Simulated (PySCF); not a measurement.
# C4H6BO2+: runs on many settings, part 2 of 2

PySCF 2.14.0. Atoms count from 0. The steps go on from the part before.

### Step 6. Indirect couplings: LC-wPBE/aug-pcSseg-1 in dimethylsulfoxide

What the job is given:

```
{"job": {"kind": "j", "xc": "LC-wPBE", "basis": "aug-pcSseg-1", "solvent": "dimethylsulfoxide"}, "charge": 1, "multiplicity": 1}
O     -0.932546     1.339695    -0.604715
B     -1.377531     0.175184    -0.146547
O     -2.647355    -0.166034    -0.101819
C     -0.182575    -0.899019     0.407233
C      1.065249    -0.300034     0.187829
C      2.148790     0.004660    -0.649077
C      2.077554     0.593165     0.568969
H     -1.590267     1.968067    -0.916007
H     -3.000662    -0.992786     0.222180
H     -0.399332    -1.041930     1.465121
H     -0.317392    -1.814807    -0.166089
H      2.659577    -0.125007    -1.576394
H      2.492102     1.259333     1.291588
```

Level: LC-wPBE/aug-pcSseg-1 indirect spin-spin coupling, non-relativistic, IEF-PCM dimethylsulfoxide.

Output:

```text
coarse grid: 11328 points
cycle   1  E = -330.7412713529  dE =  1.807e+00  |g| = 8.474e-01  |ddm| = 5.938e+00
cycle   2  E = -330.7849488957  dE = -4.368e-02  |g| = 8.071e-01  |ddm| = 2.556e+00
cycle   3  E = -330.8872041536  dE = -1.023e-01  |g| = 6.251e-02  |ddm| = 8.605e-01
cycle   4  E = -330.8882229560  dE = -1.019e-03  |g| = 2.108e-02  |ddm| = 2.531e-01
cycle   5  E = -330.8883466119  dE = -1.237e-04  |g| = 5.457e-03  |ddm| = 7.295e-02
cycle   6  E = -330.8883543962  dE = -7.784e-06  |g| = 2.016e-03  |ddm| = 1.776e-02
final grid: 110688 points
cycle   7  E = -330.9596943624  dE = -6.181e-05  |g| = 4.597e-03  |ddm| = 1.909e-01
cycle   8  E = -330.9596962029  dE = -1.840e-06  |g| = 3.862e-03  |ddm| = 1.373e-02
cycle   9  E = -330.9596986766  dE = -2.474e-06  |g| = 5.871e-04  |ddm| = 5.060e-03
cycle  10  E = -330.9596987412  dE = -6.464e-08  |g| = 1.798e-04  |ddm| = 1.507e-03
cycle  11  E = -330.9596987498  dE = -8.579e-09  |g| = 5.891e-05  |ddm| = 5.216e-04
cycle  12  E = -330.9596987565  dE = -6.684e-09  |g| = 2.035e-05  |ddm| = 1.465e-04
cycle  13  E = -330.9596987566  dE = -1.583e-10  |g| = 5.345e-06  |ddm| = 9.624e-05
converged SCF energy = -330.9596987566

Indirect spin-spin couplings (Hz)
  i      j    bonds     total        FC       PSO       DSO        SD
  0 O    1 B    1    -29.500   -34.072     4.910    -0.150    -0.187
  0 O    3 C    2    -11.630   -11.969     0.348    -0.008         -
  0 O    4 C    3     -0.749    -0.781     0.077    -0.045         -
  0 O    7 H    1    -95.915   -85.972    -9.592    -0.352         -
  0 O    8 H    3     -1.515    -1.740    -0.245     0.470         -
  0 O    9 H    3      0.161     0.110    -0.091     0.142         -
  0 O   10 H    3     -0.059    -0.120    -0.096     0.157         -
  1 B    2 O    1    -35.190   -39.638     4.714    -0.148    -0.118
  1 B    3 C    1     54.967    55.203    -0.975     0.345     0.394
  1 B    4 C    2     -3.097    -3.252    -0.015     0.123     0.047
  1 B    5 C    3      1.514     1.414     0.013    -0.017     0.103
  1 B    6 C    3      1.514     1.423     0.006    -0.017     0.103
  1 B    7 H    2      2.739     3.963    -0.082    -1.048    -0.093
  1 B    8 H    2      8.619     9.633     0.436    -1.377    -0.073
  1 B    9 H    2     -9.445    -9.570    -0.249     0.265     0.109
  1 B   10 H    2     -9.238    -9.328    -0.252     0.244     0.097
  1 B   11 H    4     -0.809    -0.743     0.134    -0.180    -0.019
  1 B   12 H    4     -0.832    -0.762     0.132    -0.182    -0.020
  2 O    3 C    2     -0.676    -1.283     0.607     0.001         -
  2 O    4 C    3     -0.495    -0.404    -0.119     0.027         -
  2 O    7 H    3     -0.992    -1.451     0.425     0.034         -
  2 O    8 H    1   -112.955  -103.372    -9.250    -0.333         -
  2 O    9 H    3     -0.158    -0.246     0.052     0.037         -
  2 O   10 H    3     -0.144    -0.246     0.073     0.029         -
  3 C    4 C    1     78.494    82.248    -4.006     0.252         -
  3 C    5 C    2     -2.045    -1.246    -0.712    -0.088         -
  3 C    6 C    2     -2.119    -1.314    -0.718    -0.087         -
  3 C    7 H    3      4.966     5.080     0.514    -0.628         -
  3 C    8 H    3      0.555     0.631    -0.110     0.034         -
  3 C    9 H    1    150.866   148.900     1.116     0.850         -
  3 C   10 H    1    151.194   149.253     1.093     0.848         -
  3 C   11 H    3     -0.467    -0.278     0.166    -0.355         -
  3 C   12 H    3     -0.439    -0.249     0.164    -0.354         -
  4 C    5 C    1     43.814    48.914    -5.264     0.164         -
  4 C    6 C    1     43.543    48.651    -5.273     0.165         -
  4 C    9 H    2     -8.402    -7.581    -0.715    -0.107         -
  4 C   10 H    2     -8.251    -7.423    -0.718    -0.110         -
  4 C   11 H    2     -0.063     0.274     0.379    -0.716         -
  4 C   12 H    2     -0.118     0.221     0.376    -0.715         -
  5 C    6 C    1     53.464    60.264    -6.919     0.119         -
  5 C    9 H    3      7.401     7.698     0.190    -0.486         -
  5 C   10 H    3      4.230     4.532    -0.130    -0.172         -
  5 C   11 H    1    233.943   235.464    -2.159     0.638         -
  5 C   12 H    2     -1.269    -0.733     0.335    -0.871         -
  6 C    9 H    3      4.250     4.550    -0.129    -0.171         -
  6 C   10 H    3      7.494     7.794     0.188    -0.488         -
  6 C   11 H    2     -1.260    -0.723     0.334    -0.871         -
  6 C   12 H    1    234.202   235.731    -2.168     0.639         -
  7 H    8 H    4     -0.334     0.116     2.674    -3.124         -
  7 H    9 H    4     -0.762    -0.458     1.863    -2.168         -
  7 H   10 H    4     -0.642    -0.333     1.884    -2.193         -
  8 H    9 H    4     -0.204    -0.206    -0.462     0.463         -
  8 H   10 H    4     -0.173    -0.194    -0.611     0.631         -
  8 H   12 H    6     -0.151    -0.018     0.817    -0.950         -
  9 H   10 H    2    -10.958   -10.892     2.528    -2.594         -
  9 H   11 H    4      0.170     0.448     1.497    -1.775         -
  9 H   12 H    4      0.909     1.010     0.540    -0.642         -
 10 H   11 H    4      0.978     1.079     0.541    -0.643         -
 10 H   12 H    4      0.205     0.484     1.500    -1.780         -
 11 H   12 H    3      0.398     0.636     2.323    -2.560         -
```

Run time: 41 s. Hardware: 1 thread of Arm Neoverse V1, shared host; peak memory 1 GiB.

The basis is not made for couplings: without tight functions at the nuclei these values are rough.

A choice of the couplings up to four bonds, sorted by the number of bonds, with means over like pairs; isotopes 11B, 13C, 1H, 17O:

| pair | bonds | J (Hz) | Fermi contact (Hz) | dihedral (°) |
| --- | --- | --- | --- | --- |
| C5–H11 | 1 | 234.1 | 235.6 | – |
| C3–H9 | 1 | 151.0 | 149.1 | – |
| O0–H7 | 1 | -104.4 | -94.7 | – |
| C3–C4 | 1 | 78.5 | 82.2 | – |
| B1–C3 | 1 | 55.0 | 55.2 | – |
| C5–C6 | 1 | 53.5 | 60.3 | – |
| C4–C5 | 1 | 43.7 | 48.8 | – |
| O0–B1 | 1 | -32.3 | -36.9 | – |
| H9–H10 | 2 | -11.0 | -10.9 | – |
| B1–H9 | 2 | -9.3 | -9.4 | – |
| C4–H9 | 2 | -8.3 | -7.5 | – |
| O0–C3 | 2 | -6.2 | -6.6 | – |
| B1–H7 | 2 | 5.7 | 6.8 | – |
| B1–C4 | 2 | -3.1 | -3.3 | – |
| C3–C5 | 2 | -2.1 | -1.3 | – |
| C5–H12 | 2 | -1.3 | -0.7 | – |
| C5–H9 | 3 | 5.8 | 6.1 | – |
| C3–H7 | 3 | 2.8 | 2.9 | – |
| B1–C5 | 3 | 1.5 | 1.4 | -83 |
| O0–H8 | 3 | -1.3 | -1.6 | – |

The spin-dipole term was solved for some atoms only; pairs without it lack that part.

The response was solved for the nuclei of B, C, H alone, so couplings that need other nuclei can be missing.

Quadrupole couplings from the field gradients of the same density:

| atom | isotope | eQq/h (MHz) | η |
| --- | --- | --- | --- |
| O2 | 17O | -8.208 | 0.03 |
| O0 | 17O | -7.644 | 0.08 |
| B1 | 11B | 3.013 | 0.31 |

Joined with the shifts from before (PBE0/pcSseg-1, unscaled), the couplings predict the line list below for 500 MHz. Couplings to quadrupolar nuclei are left out.

1H NMR δ 10.07 (s, 2H), 5.41 (br s, 2H), 3.88 (s, 2H).

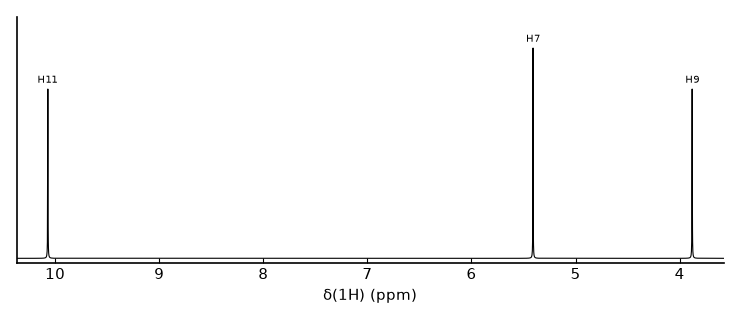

Simulated proton spectrum at 500 MHz, by exact diagonalisation of each spin system; lines 1.2 Hz wide, exchangeable protons uncoupled.

### Step 7. Side by side: electronic excitations

Excitations and ground-state properties, with basis size and wall time:

| run | lowest singlet (eV) | brightest (eV) | f | gap (eV) | α (Å³) | functions | time |
| --- | --- | --- | --- | --- | --- | --- | --- |
| PBE0/def2-SVPD | 6.42 | 6.84 | 0.241 | 7.40 | 8.62 | 194 | 28 s |
| HCTH407/def2-SVPD in dichloromethane | 5.32 | 6.12 | 0.339 | 5.26 | 11.12 | 194 | 18 s |

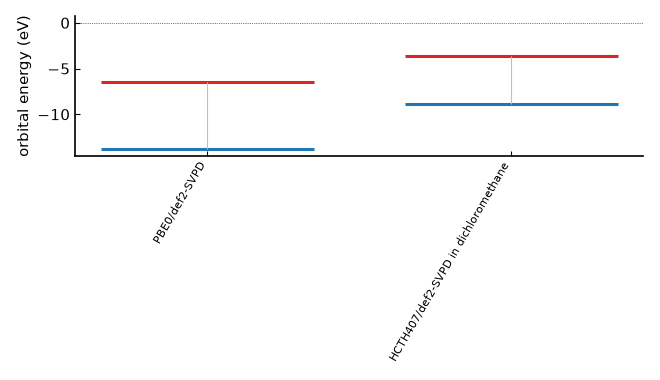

HOMO (blue) and LUMO (red) run by run.

### Step 8. Outcome

What follows sums up all 2 parts.

| quantity | value |
| --- | --- |
| 13C shifts against TMS (PBE0/pcSseg-1, means over atoms taken as alike) | 193.3, 174.6, 27.0 ppm |
| 1H shifts against TMS (PBE0/pcSseg-1, means over atoms taken as alike) | 10.07, 5.41, 3.88 ppm |
| 17O shifts against H2O (PBE0/pcSseg-1, means over atoms taken as alike) | 126.6 ppm |
| 11B shifts against BF3·OEt2 (PBE0/pcSseg-1) | 19.4 ppm |
| lowest singlet (PBE0/def2-SVPD) | 6.42 eV (193 nm), f = 0.009 |
| brightest single state of those computed | state 6, 6.84 eV, f = 0.241 |
| lowest triplet | 5.48 eV |
| largest coupling of the table (LC-wPBE/aug-pcSseg-1) | 1J(C,H) C5–H11, 234.1 Hz |
| range of the lowest singlet | 5.32 to 6.42 eV |
| property runs in this session | 5, of which 0 failed and 1 gave unsound results |

**Reading.** Single values in the summary come from the first run of each kind that ended normally (PBE0/pcSseg-1; PBE0/def2-SVPD; LC-wPBE/aug-pcSseg-1), which need not be the best level. At PBE0/pcSseg-1: Shielding is most anisotropic at C4 (span 376 ppm, paramagnetic term -256 ppm). By nearest atom (PBE0/pcSseg-1), the HOMO sits on O2 34 %; C3 24 % and the LUMO on C5, C6 about 37 % each; H11, H12 about 10 % each. The first singlet state (HOMO→LUMO 0.96) lies at 6.42 eV and is weak; of the 6 states computed, the strongest absorption comes from state 6 at 6.84 eV (the last computed, so partners may be missing). The lowest triplet lies 0.94 eV below the lowest singlet (triplets in Tamm-Dancoff, singlets in full TDDFT). In the run at LC-wPBE/aug-pcSseg-1, the largest coupling of the table is C5–H11 (mean over like pairs), 234.1 Hz, of which the Fermi-contact term gives 235.6 Hz. Couplings across rotatable bonds belong to this one conformer; where others are populated, the observed values are averages. The lowest singlet runs from 5.32 eV (HCTH407/def2-SVPD in dichloromethane) to 6.42 eV (PBE0/def2-SVPD), while the orbital gap spans 5.26 to 7.40 eV. The lowest state need not be the same one in every run. Couplings from bases without tight functions are rough.
